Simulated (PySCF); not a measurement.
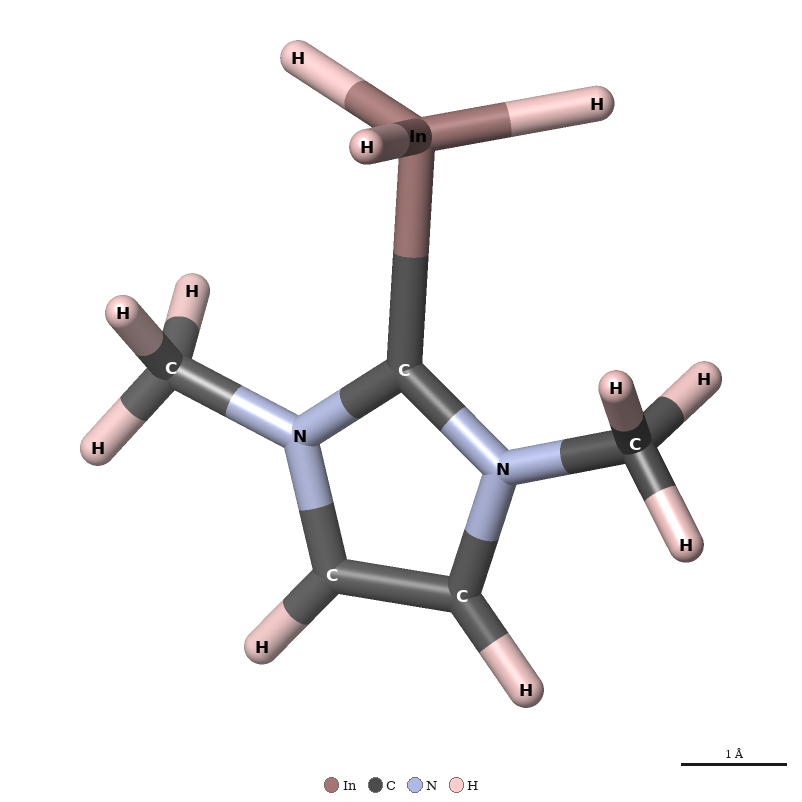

The picture comes from a calculation with PySCF.

Give the formula.

Answer. C₅H₁₁InN₂, 19 atoms: 5 carbon, 11 hydrogen, 1 indium and 2 nitrogen.

Count the bonded pairs by element.

Answer. 8 C–H, 6 C–N, 3 In–H, 1 C–C, 1 C–In. Sticks follow a distance rule.

Time and hardware: the PBE0-D3(BJ)/def2-SVP geometry optimisation behind this (19 atoms in its input) took 3.1 min (wall time) on one thread of Arm Neoverse V2, with a peak memory of 0.8 GiB. The host was shared with other jobs.
